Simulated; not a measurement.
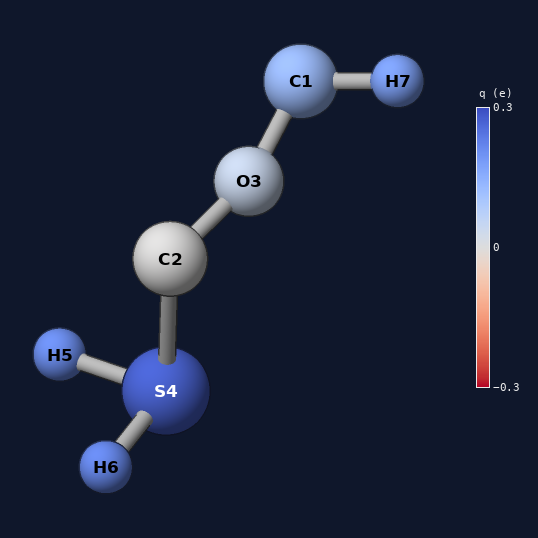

Atoms are coloured by their Mulliken charges. The species has charge +1 and is a spin singlet. The geometry was computed by an optimisation with PBE-D4/def2-SVP. No frequency run is at hand to confirm it as a minimum. Method: RKS PBE-D4/def2-SVP.

List the Mulliken charges.

```
atom  value (e)
  C1       0.12
  C2       0.00
  O3       0.04
  S4       0.26
  H5       0.20
  H6       0.21
  H7       0.17
```

Mulliken values depend strongly on the basis set and can even reverse the polarity of a bond.

Timing: the run behind this (7 atoms in its input) took 37 s of wall time on 2 threads of virtual AMD Turin. The host was shared, so the time is rough. The program was a development build.
